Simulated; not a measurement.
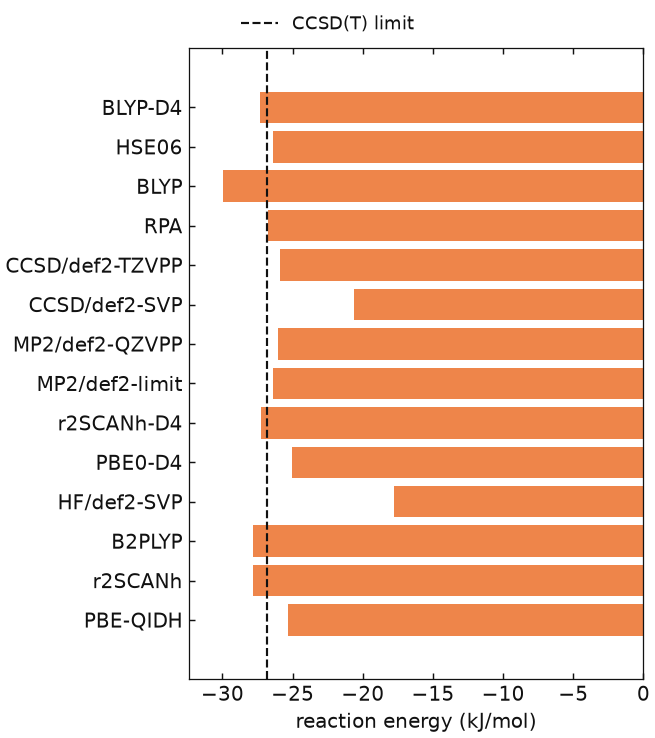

Electronic reaction energy of CH₄ClFSeSi (C[Se][SiH](F)Cl) + GaHClF ([F][GaH][Cl]) → CH₄FGaSe (C[Se][GaH][F]) + SiHCl₂F (F[SiH](Cl)Cl) (SMILES in brackets) at several levels (functionals in def2-TZVPP unless a basis is named), isolated molecules at PBE0-D4 triple-zeta geometries, minima by their frequencies, no zero-point or thermal terms. The line is frozen-core CCSD(T) at the basis limit (MP2 extrapolated from triple and quadruple zeta, plus CCSD(T) less MP2 in a smaller set). RPA, B2PLYP and PBE-QIDH hold a correlation term that converges slowly with the basis, so part of the distance to the limit is basis error. No dispersion term is added to HSE06, BLYP, B2PLYP, r2SCANh and PBE-QIDH. The distance of CCSD/def2-TZVPP, CCSD/def2-SVP, MP2/def2-QZVPP and HF/def2-SVP to the limit includes basis error.

Q: What range do the values span, the line included?

A: From −30.0 kJ/mol (BLYP) to −17.7 kJ/mol (HF/def2-SVP).

Q: Which level comes closest to the line (CCSD(T) limit), and which misses most?

A: Closest RPA (−26.8 kJ/mol), against −26.8 kJ/mol; farthest HF/def2-SVP (−17.7 kJ/mol).

Known limits of this run: no scalar relativity up to krypton; outer-core shells are correlated without core-valence functions, which makes the correlated values less sure; one conformer of each flexible molecule.
